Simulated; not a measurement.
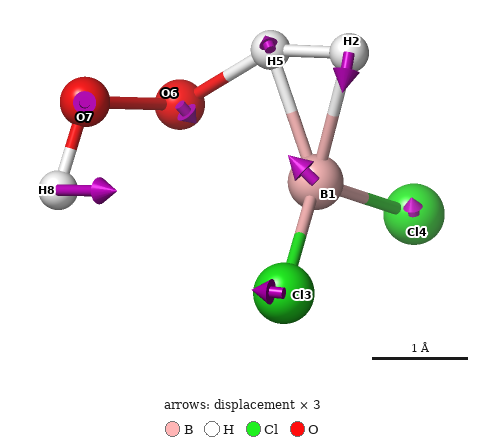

A relaxation of BH3O2Cl2 (coarse preliminary run). The starting structure is drawn; purple arrows show the displacements, 3 times their true length. The two geometries are superimposed by the best rigid fit.

The picture is a ball-and-stick view, seen at a tilt.

The reaction that was planned forms B1–O6, H2–H5 and breaks B1–H2, H5–O6 (atoms numbered from 1 in input order).

Computed with an electronic-structure code, RKS PBE0-D4/def2-SVP, partitioned rational-function steps on a Bofill-updated Hessian.

Question: Atoms of which element are displaced furthest, and by how much?

Answer: Hydrogen: up to 0.27 Å, against 0.14 Å for boron.

Question: What happened in the run?

Answer: The largest move after the best rigid fit is that of H8, 0.27 Å. By element the largest moves are H 0.27 Å, B 0.14 Å, Cl 0.12 Å, O 0.10 Å. Near-neighbour distances that change, for instance: B1–O6 1.747 → 1.557 Å, B1–H2 1.519 → 1.349 Å, B1–H5 1.471 → 1.405 Å, H2–H5 0.981 → 1.036 Å. Among the angles between lasting bonds that change: Cl3–B1–H5 123.0° → 127.2°, Cl3–B1–Cl4 123.2° → 119.2°. The run took about 40 core-seconds on a shared host.
